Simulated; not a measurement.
Consider C$_{3}$H$_{5}$AlF$_{4}$.

Input file:

```
crystal:
  periodic: [false, false, false]
  atoms:
    - {symbol: C, position_ang: [-1.354998, 1.869573, -0.161021]}
    - {symbol: C, position_ang: [0.472471, -0.246736, 1.685355]}
    - {symbol: C, position_ang: [0.009134, -0.354808, 2.957134]}
    - {symbol: Al, position_ang: [-1.646138, 0.159149, 0.725426]}
    - {symbol: F, position_ang: [-1.677623, -1.274523, -0.169214]}
    - {symbol: F, position_ang: [-2.557516, 0.098607, 2.156599]}
    - {symbol: F, position_ang: [-0.073087, 0.646982, 3.792698]}
    - {symbol: F, position_ang: [-0.444853, -1.457498, 3.485478]}
    - {symbol: H, position_ang: [-1.091382, 2.669688, 0.560965]}
    - {symbol: H, position_ang: [-2.282195, 2.189641, -0.681632]}
    - {symbol: H, position_ang: [-0.552966, 1.808853, -0.925066]}
    - {symbol: H, position_ang: [0.620771, -1.164961, 1.100648]}
    - {symbol: H, position_ang: [0.965621, 0.687651, 1.386481]}
basis:
  gaussian:
    orbitals: def2-SVPD
hamiltonian:
  xc: pbe0
output:
  forces: true
  orbitals: {seedname: orbitals}
```

Command:

```sh
dft run input.yaml --threads 2 --pin off --max-ram 5220MiB --events-out events.jsonl --progress --plain --runs-dir runs
```

Geometry: PBE-D3(BJ)/def2-SVP.

Level of theory: isolated molecule in a Gaussian basis; Kohn-Sham density functional theory, functional PBE0.

Question: What can the converged electron density and electron localisation function tell about the bonding?

Answer: C–F (1.30 Å): ρ is about 2.6 e/Å³ halfway; the ELF peaks at about 0.85 between the atoms (a shared but strongly polarised pair).
C–C (1.36 Å): the density is about 2.2 e/Å³ at the midpoint; the ELF peaks at about 0.95 between the atoms (a covalent bond).
C–H (1.10 Å): the density is about 1.9 e/Å³ at the midpoint; the ELF climbs to about 1 towards the hydrogen, as it does in any bond to H (an ordinary covalent bond to hydrogen).

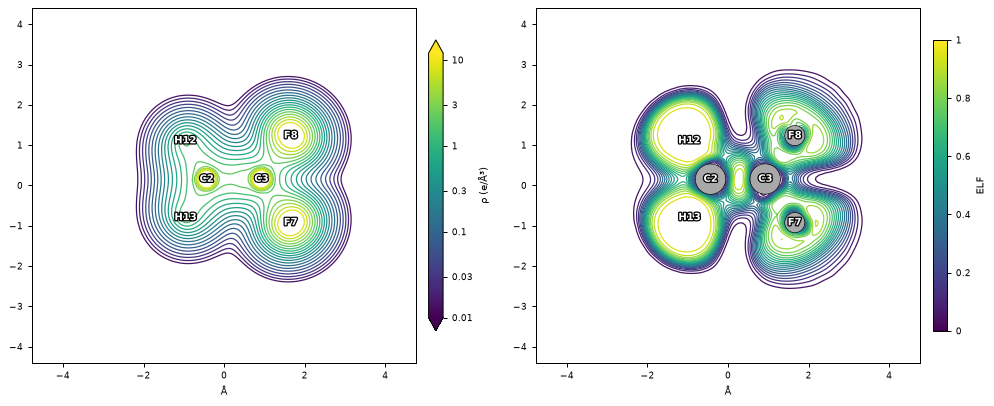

Computed electron density and electron localisation function on the plane of atoms F7, C3 and F8, in this order. Grey discs cover the atomic cores in the ELF map. 

Time and hardware: the run behind this (13 atoms in its input) took 25 s (wall time) on 2 threads of AMD EPYC (Zen 3). The host was shared, and the program was a development build.
